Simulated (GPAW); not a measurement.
# 1 ML V on Pt(001), 2 substrate layers: a ladder in the plane-wave cutoff

Aim: see how far moments and order energies of 1 ML V on Pt(001), 2 substrate layers move with the plane-wave cutoff, and what each rung costs.

Calculated with GPAW 26.7.0; revPBE; plane waves with GPAW's PAW setups, scalar-relativistic.

**1. The starting structure**

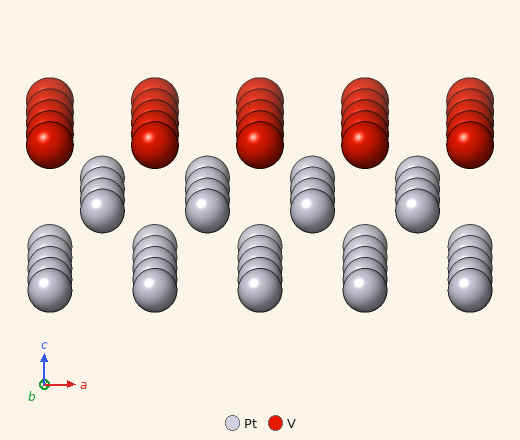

Start, viewed nearly edge on; platinum light grey, vanadium red. 4×4×1 cells are drawn. Some periodic images of atoms are drawn too.

The cell holds 3 atoms: 2 Pt and 1 V. Cell: a = 2.773 Å, b = 2.773 Å, c = 17.855 Å, α = 90.0°, β = 90.0°, γ = 90.0°. pseudomorphic film on the substrate's lattice, hard-sphere layer spacings, unrelaxed, 14 A of vacuum. Vacuum lies along c.

Coordinates:

```
Pt V
1.0
     2.77313    0.00000    0.00000
     0.00000    2.77313    0.00000
     0.00000    0.00000   17.85537
Pt V
2 1
Direct
  0.00000 0.00000 0.39204
  0.50000 0.50000 0.50186
  0.00000 0.00000 0.60796
```

**2. Rung 1 (250 eV), start ferro +++**

The ladder starts at a low cutoff and climbs, to see from where on the results stand still.

File order1.py:

```python
import json
import numpy as np
from ase import Atoms
from ase.parallel import paropen, parprint
from gpaw import GPAW

atoms = Atoms(['Pt', 'Pt', 'V'],
    cell=[[2.773131, 0.0, 0.0],
         [0.0, 2.773131, 0.0],
         [0.0, 0.0, 17.855374]],
    scaled_positions=[[0.0, 0.0, 0.392039],
         [0.5, 0.5, 0.50186],
         [0.0, 0.0, 0.607961]],
    pbc=True,
    magmoms=[0.6, 0.6, 1.5])
atoms.calc = GPAW(mode={'name': 'pw', 'ecut': 250},
    xc='revPBE',
    kpts={'size': (10, 10, 1), 'gamma': True},
    occupations={'name': 'fermi-dirac', 'width': 0.1},
    convergence={'density': 1e-05, 'energy': 1e-05},
    maxiter=200,
    symmetry={'tolerance': 1e-4},
    txt='order1.txt')
e = atoms.get_potential_energy(force_consistent=True)
res = {'free_energy': e, 'energy_sigma0': atoms.get_potential_energy(), 'fermi_energy': atoms.calc.get_fermi_level()}
res['moments'] = atoms.get_magnetic_moments().tolist()
res['total'] = atoms.get_magnetic_moment()
parprint('site moments (muB):', np.round(res['moments'], 3))
parprint(f"total moment: {res['total']:.3f} muB")
parprint(f'free energy: {e:.6f} eV')
atoms.calc.write('order1.gpw')
with paropen('results.json', 'w') as f:
    json.dump(res, f)
```

On the command line:

```console
$ OMP_NUM_THREADS=1 mpirun -n 4 gpaw python order1.py > order1.log
```

The log of the run:

```text
site moments (muB): [0.013 0.006 0.513]
total moment: 0.677 muB
free energy: -16.740656 eV

--- order1.txt ---
Input parameters:
  mode=PW(ecut=250),
  convergence={'density': 1e-05, 'energy': 1e-05},
  kpts=MonkhorstPack(size=(10, 10, 1), gamma=True),
  maxiter=200,
  occupations=Occupations(name='fermi-dirac', width=0.1),
  symmetry=Symmetry(tolerance=0.0001),
  xc=XC(name='revPBE')

Diagonalizing LCAO Hamiltonian
Converting LCAO to pw mode
   .------.
  /|      |
 * |      |
 | |      |
 | |      |
 | |      |
 | |      |
 | |      |
 | |      |
 | |      |
 | |      |
 V |      |
 | | Pt   |
 | |      |
 | |      |
 Pt|      |
 | |      |
 | |      |
 | |      |
 | |      |
 | |      |
 | |      |
 | .------.
 |/      /
 *------*

Atoms  # Å, Bohr magnetons
|   | symbol |        x |        y |         z |    initial magnetic moments |
|---|--------|----------|----------|-----------|-----------------------------|
| 0 |     Pt | 0.000000 | 0.000000 |  7.000003 | ( 0.0000,  0.0000,  0.6000) |
| 1 |     Pt | 1.386565 | 1.386565 |  8.960898 | ( 0.0000,  0.0000,  0.6000) |
| 2 |      V | 0.000000 | 0.000000 | 10.855371 | ( 0.0000,  0.0000,  1.5000) |

Unit cell  # Å
| periodic |        x |        y |         z |   lengths |    angles |
|----------|----------|----------|-----------|-----------|-----------|
|      yes | 2.773131 | 0.000000 |  0.000000 |  2.773131 | 90.000000 |
|      yes | 0.000000 | 2.773131 |  0.000000 |  2.773131 | 90.000000 |
|      yes | 0.000000 | 0.000000 | 17.855374 | 17.855374 | 90.000000 |

Number of symmetries: 8

BZ-sampling:
  Number of BZ points: 100
  Number of IBZ points: 21

  Monkhorst-Pack size: [10, 10, 1]
  Monkhorst-Pack shift: [0.05, 0.05, 0.0]

Plane wave coefficients: 1259
Cutoff: 250.0 eV

Spin-components: 2 (collinear spins)
Bands:           33
Projectors:      18
Spin-degeneracy: 1
Datatype:        complex128

Parallelization:
  kpt:    4
  domain: 1
  band:   1

Density:
  Valence electrons: 45.0
  Components: 2
  Grid points: [12 12 70]
  Charge: 0.0  # |e|

Potential:
  Grid points: [12 12 70]

[... setups left out ...]
Reference energy: -1026595.325986  # eV

eigensolver:
  PPCG
  Converge bands: occupied
  niter=2

density mixing:
  MSR1-Mixer
  Pratt-step length: 0.05
  Maximum mixing coefficient: 0.75
  Old densities: 10
  SVD Regularization: 0.005
  Good broyden scale: 1.0
  Trust region scale: 1.0
  Backstep threshold: 4.0
  History deletion threshold: 6.0
  Fourier metric: weight=20.0, sigma=0.015

occupation numbers:
  Fermi-Dirac:
    width: 0.1000  # eV

poisson solver:
  ecut: 2000.0  # eV

xc functional:
  name: revPBE with 2 nearest neighbor stencil

convergence criteria:
- Maximum integral of absolute [dens]ity change: 1e-05 electrons / valence electron
- Maximum [total energy] change in last 3 cyles: 1e-05 eV / valence electron
- Maximum integral of absolute [eigenst]ate change: 4e-08 eV^2 / valence electron
maximum number of iterations: 200

SCF iterations
|iter     |      energy | eigst |  dens |  magmom |
|---------|-------------|-------|-------|---------|
|iter:   1|       0s |  -31.119875 | +0.12 |       |  +2.7001|
|iter:   2|       1s |  -42.385076 | -0.05 | -0.52 |  +2.6290|
|iter:   3|       2s |  -22.454051 | -0.90 | -0.61 |  +2.5838|
|iter:   4|       3s |  -37.792294 | -0.35 | -0.80 |  +2.4801|
|iter:   5|       4s |  -18.549817 | -0.70 | -0.46 |  +2.2997|
|iter:   6|       4s |  -17.510814 | -1.48 | -0.98 |  +2.0406|
|iter:   7|       5s |  -17.714786 | -1.25 | -1.08 |  +1.7754|
|iter:   8|       6s |  -17.292892 | -2.62 | -1.15 |  +1.7440|
|iter:   9|       7s |  -16.726881 | -2.26 | -1.23 |  +1.4753|
|iter:  10|       8s |  -16.672853 | -3.10 | -1.55 |  +1.2940|
[... 16 iterations left out ...]
|iter:  27|      23s |  -16.653965 | -6.70 | -2.83 |  +0.6897|
|iter:  28|      24s |  -16.653911c| -7.79c| -2.93 |  +0.6895|
|iter:  29|      25s |  -16.653601c| -6.39 | -2.96 |  +0.6893|
|iter:  30|      26s |  -16.653512c| -5.92 | -3.32 |  +0.6853|
|iter:  31|      27s |  -16.653569c| -6.74 | -4.21 |  +0.6835|
|iter:  32|      28s |  -16.653531c| -6.95 | -4.00 |  +0.6827|
|iter:  33|      29s |  -16.653566c| -7.53c| -4.46 |  +0.6811|
|iter:  34|      30s |  -16.653550c| -7.74c| -4.20 |  +0.6793|
|iter:  35|      31s |  -16.653560c| -7.62c| -4.71 |  +0.6773|
|iter:  36|      31s |  -16.653562c| -8.11c| -5.06c|  +0.6767|

Converged in 36 steps
Energy contributions relative to reference atoms: (reference = -1026595.325986)

Energy contributions:
  Kinetic:         -20.272822
  Coulomb:          13.083109
  Zero:              0.805872
  External:          0.000000
  Xc:              -10.182626
  Entropy:          -0.174189
  Spinorbit:         0.000000
  ----------------------------
  Free energy:     -16.740656
  Extrapolated:    -16.653562

dipole moment: (-16.071348, -16.071348, 0.081210)  # |e|*Ang

Total magnetic moment: (0.000000, 0.000000, 0.676662)

Local magnetic moments
|        x |        y |        z |
|----------|----------|----------|
| 0.000000 | 0.000000 | 0.012597 |  # Pt   0
| 0.000000 | 0.000000 | 0.006402 |  # Pt   1
| 0.000000 | 0.000000 | 0.512641 |  # V    2

Fermi level: 0.349
Eigenvalues  # (at kpt = [0.000, 0.000, 0.000])
| band index |      eig [eV] | occ [0-1] |      eig [eV] | occ [0-1] |
|------------|---------------|-----------|---------------|-----------|
|          0 |       -64.439 |     1.000 |       -63.911 |     1.000 |
|        ... |               |           |               |           |
|         16 |        -2.483 |     1.000 |        -2.472 |     1.000 |
|         17 |        -1.617 |     1.000 |        -1.584 |     1.000 |
|         18 |        -1.069 |     1.000 |        -0.855 |     1.000 |
|         19 |        -0.855 |     1.000 |        -0.534 |     1.000 |
|         20 |        -0.179 |     0.995 |        -0.079 |     0.986 |
|         21 |        -0.119 |     0.991 |        -0.079 |     0.986 |
|         22 |        -0.119 |     0.991 |        -0.018 |     0.975 |
|         23 |         0.024 |     0.962 |         0.452 |     0.264 |
|         24 |         0.440 |     0.288 |         0.583 |     0.088 |
|         25 |         1.677 |     0.000 |         2.076 |     0.000 |
|         26 |         1.677 |     0.000 |         2.076 |     0.000 |
|         27 |         2.154 |     0.000 |         2.265 |     0.000 |
|         28 |         2.258 |     0.000 |         2.675 |     0.000 |
|         29 |         4.771 |     0.000 |         4.844 |     0.000 |
|         30 |         5.720 |     0.000 |         5.746 |     0.000 |
|        ... |               |           |               |           |
|         32 |         8.812 |     0.000 |         8.882 |     0.000 |

No gap
No difference between direct/indirect transitions
```

It took 36 s on 4 MPI ranks of Arm Neoverse V1, shared host; peak memory 0.7 GiB; 2.4 min of CPU time.

Spin moment in the augmentation sphere by atom:

| atom | spin moment in the augmentation sphere (μB) |
| --- | --- |
| Pt1 | 0.013 |
| Pt2 | 0.006 |
| V3 | 0.513 |

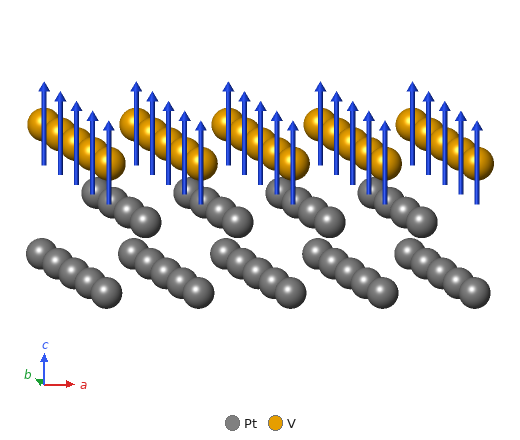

Spin moment in the augmentation sphere as arrows, the longest 0.513 μB. Up and down stand for the sign. Arrows give size and sign along the axis of quantisation, drawn up and down the page. 4×4×1 cells are drawn. Some periodic images of atoms are drawn too.

Numbers from this step:

| Property | Result |
| --- | --- |
| magnetization | 0.6767 μB |
| final state | ferromagnetic |

The moments seeded on 2 Pt atoms fell under 0.15 μB.

After 36 cycles the largest moment stands at 0.513 μB.

**3. Rung 1 (250 eV), start antiferro q=(1/2,1/2,0) +-+--+**

The second start gives the energy difference between the two end states, the quantity that is followed up the ladder. Its q is in fractions of the reciprocal vectors of the first run's cell.

File order2.py:

```python
import json
import numpy as np
from ase import Atoms
from ase.parallel import paropen, parprint
from gpaw import GPAW

atoms = Atoms(['Pt', 'Pt', 'Pt', 'Pt', 'V', 'V'],
    cell=[[5.546262, 0.0, 0.0],
         [2.773131, 2.773131, 0.0],
         [0.0, 0.0, 17.855374]],
    scaled_positions=[[0.0, 0.0, 0.392039],
         [0.5, 0.0, 0.392039],
         [0.0, 0.5, 0.50186],
         [0.5, 0.5, 0.50186],
         [0.0, 0.0, 0.607961],
         [0.5, 0.0, 0.607961]],
    pbc=True,
    magmoms=[0.6, -0.6, 0.6, -0.6, -1.5, 1.5])
atoms.calc = GPAW(mode={'name': 'pw', 'ecut': 250},
    xc='revPBE',
    kpts={'size': (5, 10, 1), 'gamma': True},
    occupations={'name': 'fermi-dirac', 'width': 0.1},
    convergence={'density': 1e-05, 'energy': 1e-05},
    maxiter=200,
    symmetry={'tolerance': 1e-4},
    txt='order2.txt')
e = atoms.get_potential_energy(force_consistent=True)
res = {'free_energy': e, 'energy_sigma0': atoms.get_potential_energy(), 'fermi_energy': atoms.calc.get_fermi_level()}
res['moments'] = atoms.get_magnetic_moments().tolist()
res['total'] = atoms.get_magnetic_moment()
parprint('site moments (muB):', np.round(res['moments'], 3))
parprint(f"total moment: {res['total']:.3f} muB")
parprint(f'free energy: {e:.6f} eV')
atoms.calc.write('order2.gpw')
with paropen('results.json', 'w') as f:
    json.dump(res, f)
```

On the command line:

```console
$ OMP_NUM_THREADS=1 mpirun -n 4 gpaw python order2.py > order2.log
```

The log of the run:

```text
site moments (muB): [ 0.022 -0.021  0.     0.    -1.27   1.275]
total moment: 0.008 muB
free energy: -33.538756 eV

--- order2.txt ---
Input parameters:
  mode=PW(ecut=250),
  convergence={'density': 1e-05, 'energy': 1e-05},
  kpts=MonkhorstPack(size=(5, 10, 1), gamma=True),
  maxiter=200,
  occupations=Occupations(name='fermi-dirac', width=0.1),
  symmetry=Symmetry(tolerance=0.0001),
  xc=XC(name='revPBE')

Diagonalizing LCAO Hamiltonian
Converting LCAO to pw mode

       V      V

           Pt     Pt

       Pt     Pt

Atoms  # Å, Bohr magnetons
|   | symbol |        x |        y |         z |    initial magnetic moments |
|---|--------|----------|----------|-----------|-----------------------------|
| 0 |     Pt | 0.000000 | 0.000000 |  7.000003 | ( 0.0000,  0.0000,  0.6000) |
| 1 |     Pt | 2.773131 | 0.000000 |  7.000003 | ( 0.0000,  0.0000, -0.6000) |
| 2 |     Pt | 1.386565 | 1.386565 |  8.960898 | ( 0.0000,  0.0000,  0.6000) |
| 3 |     Pt | 4.159696 | 1.386565 |  8.960898 | ( 0.0000,  0.0000, -0.6000) |
| 4 |      V | 0.000000 | 0.000000 | 10.855371 | ( 0.0000,  0.0000, -1.5000) |
| 5 |      V | 2.773131 | 0.000000 | 10.855371 | ( 0.0000,  0.0000,  1.5000) |

Number of symmetries: 2

BZ-sampling:
  Number of BZ points: 50
  Number of IBZ points: 26

  Monkhorst-Pack size: [5, 10, 1]
  Monkhorst-Pack shift: [0.0, 0.05, 0.0]

Plane wave coefficients: 2485
Cutoff: 250.0 eV

Spin-components: 2 (collinear spins)
Bands:           58
Projectors:      36
Spin-degeneracy: 1
Datatype:        complex128

Parallelization:
  kpt:    4
  domain: 1
  band:   1

Density:
  Valence electrons: 90.0
  Components: 2
[...]
Converged in 41 steps
Energy contributions relative to reference atoms: (reference = -2053190.651973)

Energy contributions:
  Kinetic:         -35.198802
  Coulomb:          22.402627
  Zero:              1.596765
  External:          0.000000
  Xc:              -21.967790
  Entropy:          -0.371556
  Spinorbit:         0.000000
  ----------------------------
  Free energy:     -33.538756
  Extrapolated:    -33.352978

dipole moment: (-83.289321, -32.094578, 0.158960)  # |e|*Ang

Total magnetic moment: (0.000000, 0.000000, 0.008161)

Local magnetic moments
|        x |        y |         z |
|----------|----------|-----------|
| 0.000000 | 0.000000 |  0.021775 |  # Pt   0
| 0.000000 | 0.000000 | -0.021441 |  # Pt   1
| 0.000000 | 0.000000 |  0.000147 |  # Pt   2
| 0.000000 | 0.000000 |  0.000163 |  # Pt   3
| 0.000000 | 0.000000 | -1.270080 |  # V    4
| 0.000000 | 0.000000 |  1.274860 |  # V    5

Fermi level: 0.356
Eigenvalues  # (at kpt = [0.000, 0.000, 0.000])
| band index |      eig [eV] | occ [0-1] |      eig [eV] | occ [0-1] |
|------------|---------------|-----------|---------------|-----------|
|          0 |       -64.554 |     1.000 |       -64.554 |     1.000 |
|        ... |               |           |               |           |
|         35 |        -0.825 |     1.000 |        -0.825 |     1.000 |
|         36 |        -0.774 |     1.000 |        -0.772 |     1.000 |
|         37 |        -0.284 |     0.998 |        -0.284 |     0.998 |
|         38 |        -0.106 |     0.990 |        -0.106 |     0.990 |
[...]
|         48 |         1.990 |     0.000 |         1.993 |     0.000 |
|         49 |         2.195 |     0.000 |         2.198 |     0.000 |
|         50 |         2.195 |     0.000 |         2.198 |     0.000 |
|        ... |               |           |               |           |
|         57 |         5.727 |     0.000 |         5.727 |     0.000 |

No gap
No difference between direct/indirect transitions
```

Elapsed: 2.8 min, on 4 MPI ranks; peak memory 0.97 GiB.

Spin moment in the augmentation sphere by atom:

| atom | spin moment in the augmentation sphere (μB) |
| --- | --- |
| Pt1 | 0.02 |
| Pt2 | -0.02 |
| Pt3 | 0.00 |
| Pt4 | 0.00 |
| V5 | -1.27 |
| V6 | 1.27 |

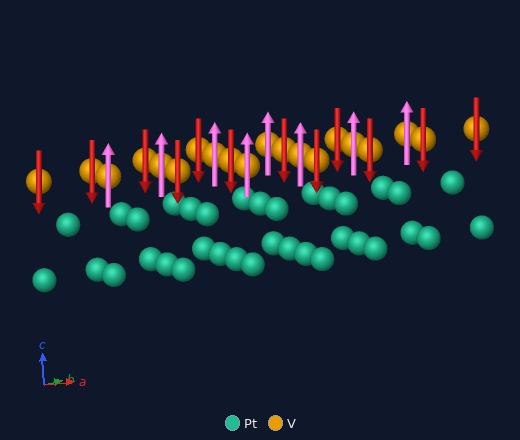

Spin moment in the augmentation sphere as arrows, the longest 1.27 μB. Up and down stand for the sign. Arrows give size and sign along the axis of quantisation, drawn up and down the page. The two directions have two colours. 2×3×1 cells are drawn. Some periodic images of atoms are drawn too.

Numbers from this step:

* magnetization: 0.008161 μB
* final state: antiferromagnetic

The moments seeded on 4 Pt atoms fell under 0.15 μB.

This start lies -9.6 meV a seeded atom from the first; its largest moment is 1.27 μB.

**4. Rung 2 (325 eV), start ferro +++**

order1.py is the script of step 2 with these lines changed:

```diff
@@ -15,3 +15,3 @@
     magmoms=[0.6, 0.6, 1.5])
-atoms.calc = GPAW(mode={'name': 'pw', 'ecut': 250},
+atoms.calc = GPAW(mode={'name': 'pw', 'ecut': 325},
     xc='revPBE',
```

On the command line:

```console
$ OMP_NUM_THREADS=1 mpirun -n 4 gpaw python order1.py > order1.log
```

The log of the run:

```text
site moments (muB): [0.015 0.009 0.565]
total moment: 0.747 muB
free energy: -17.866752 eV

--- order1.txt ---
Input parameters:
  mode=PW(ecut=325),
  convergence={'density': 1e-05, 'energy': 1e-05},
  kpts=MonkhorstPack(size=(10, 10, 1), gamma=True),
  maxiter=200,
  occupations=Occupations(name='fermi-dirac', width=0.1),
  symmetry=Symmetry(tolerance=0.0001),
  xc=XC(name='revPBE')

Diagonalizing LCAO Hamiltonian
[...]
|         19 |        -0.864 |     1.000 |        -0.515 |     1.000 |
[...]
|         28 |         2.207 |     0.000 |         2.670 |     0.000 |
|         29 |         4.752 |     0.000 |         4.829 |     0.000 |
|         30 |         5.696 |     0.000 |         5.724 |     0.000 |
|        ... |               |           |               |           |
|         32 |         8.795 |     0.000 |         8.869 |     0.000 |

No gap
No difference between direct/indirect transitions

[key lines of the parts left out:]
Free energy:     -17.866752
Converged in 32 steps
dipole moment: (-16.060681, -16.060681, 0.079739)  # |e|*Ang
Fermi level: 0.339
```

It took 38 s on 4 MPI ranks; peak memory 0.74 GiB.

Read from the output:

| Quantity | Value |
| --- | --- |
| magnetization | 0.7472 μB |
| final state | ferromagnetic |
| largest moment | 0.5652 μB |

The moments seeded on 2 Pt atoms fell under 0.15 μB.

The largest moment moves by +0.05 μB from rung 1, at 1.0 times its CPU time.

**5. Rung 2 (325 eV), start antiferro q=(1/2,1/2,0) +-+--+**

order2.py is the script of step 3 with these lines changed:

```diff
@@ -18,3 +18,3 @@
     magmoms=[0.6, -0.6, 0.6, -0.6, -1.5, 1.5])
-atoms.calc = GPAW(mode={'name': 'pw', 'ecut': 250},
+atoms.calc = GPAW(mode={'name': 'pw', 'ecut': 325},
     xc='revPBE',
```

On the command line:

```console
$ OMP_NUM_THREADS=1 mpirun -n 4 gpaw python order2.py > order2.log
```

The log of the run:

```text
site moments (muB): [ 0.019 -0.019 -0.     0.    -1.351  1.351]
total moment: 0.001 muB
free energy: -35.804232 eV

--- order2.txt ---
Input parameters:
  mode=PW(ecut=325),
  convergence={'density': 1e-05, 'energy': 1e-05},
  kpts=MonkhorstPack(size=(5, 10, 1), gamma=True),
  maxiter=200,
  occupations=Occupations(name='fermi-dirac', width=0.1),
  symmetry=Symmetry(tolerance=0.0001),
  xc=XC(name='revPBE')

[...]
|         38 |        -0.120 |     0.991 |        -0.120 |     0.991 |
[...]
|         48 |         2.004 |     0.000 |         2.005 |     0.000 |
|         49 |         2.215 |     0.000 |         2.215 |     0.000 |
|         50 |         2.215 |     0.000 |         2.215 |     0.000 |
|        ... |               |           |               |           |
|         57 |         5.703 |     0.000 |         5.703 |     0.000 |

No gap
No difference between direct/indirect transitions

[key lines of the parts left out:]
Free energy:     -35.804232
Converged in 35 steps
dipole moment: (-83.201824, -32.068021, 0.155159)  # |e|*Ang
Fermi level: 0.347
```

Wall time 4 min (4 MPI ranks); peak memory 1.1 GiB.

Numbers from this step:

- magnetization: 0 μB
- final state: antiferromagnetic
- largest moment: 1.351 μB

The moments seeded on 4 Pt atoms fell under 0.15 μB.

This start lies -11.8 meV a seeded atom from the first, a change of -2.2 meV since rung 1; its largest moment is 1.35 μB.

**6. Rung 3 (400 eV), start ferro +++**

order1.py is the script of step 4 with these lines changed:

```diff
@@ -15,3 +15,3 @@
     magmoms=[0.6, 0.6, 1.5])
-atoms.calc = GPAW(mode={'name': 'pw', 'ecut': 325},
+atoms.calc = GPAW(mode={'name': 'pw', 'ecut': 400},
     xc='revPBE',
```

On the command line:

```console
$ OMP_NUM_THREADS=1 mpirun -n 4 gpaw python order1.py > order1.log
```

The log of the run:

```text
site moments (muB): [0.015 0.01  0.586]
total moment: 0.773 muB
free energy: -18.268488 eV

--- order1.txt ---
Input parameters:
  mode=PW(ecut=400),
  convergence={'density': 1e-05, 'energy': 1e-05},
  kpts=MonkhorstPack(size=(10, 10, 1), gamma=True),
  maxiter=200,
  occupations=Occupations(name='fermi-dirac', width=0.1),
  symmetry=Symmetry(tolerance=0.0001),
  xc=XC(name='revPBE')

Diagonalizing LCAO Hamiltonian
[...]
|         19 |        -0.875 |     1.000 |        -0.508 |     1.000 |
[...]
|         28 |         2.190 |     0.000 |         2.670 |     0.000 |
|         29 |         4.768 |     0.000 |         4.856 |     0.000 |
|         30 |         5.716 |     0.000 |         5.743 |     0.000 |
|        ... |               |           |               |           |
|         32 |         8.814 |     0.000 |         8.894 |     0.000 |

No gap
No difference between direct/indirect transitions

[key lines of the parts left out:]
Free energy:     -18.268488
Converged in 31 steps
dipole moment: (-16.052615, -16.052615, 0.079475)  # |e|*Ang
Fermi level: 0.340
```

The job ended after 50 s (4 MPI ranks; peak memory 0.82 GiB; 3.3 min of CPU time).

This step gave:

| Property | Result |
| --- | --- |
| magnetization | 0.7732 μB |
| final state | ferromagnetic |
| largest moment | 0.5861 μB |

The moments seeded on 2 Pt atoms fell under 0.15 μB.

The largest moment moves by +0.02 μB from rung 2, at 1.3 times its CPU time.

(Part 1 of 2 ends here.)

[Logs and program files are shortened in this print: banners, set-up blocks, solver, clock and traceback lines can be left out without a mark of their own.]

[Logs are printed without paths, hosts, clocks, repeated set-up lines and the standing remarks that a program may print on its own settings, such as how far it seeks lower states.]

[Hosts, paths, dates, database ids (printed as entryN), source tags and the programs' standing remarks are cut or masked in the printed files.]

[Where a cell is said to come from a database of computed structures, the database is the Materials Project.]
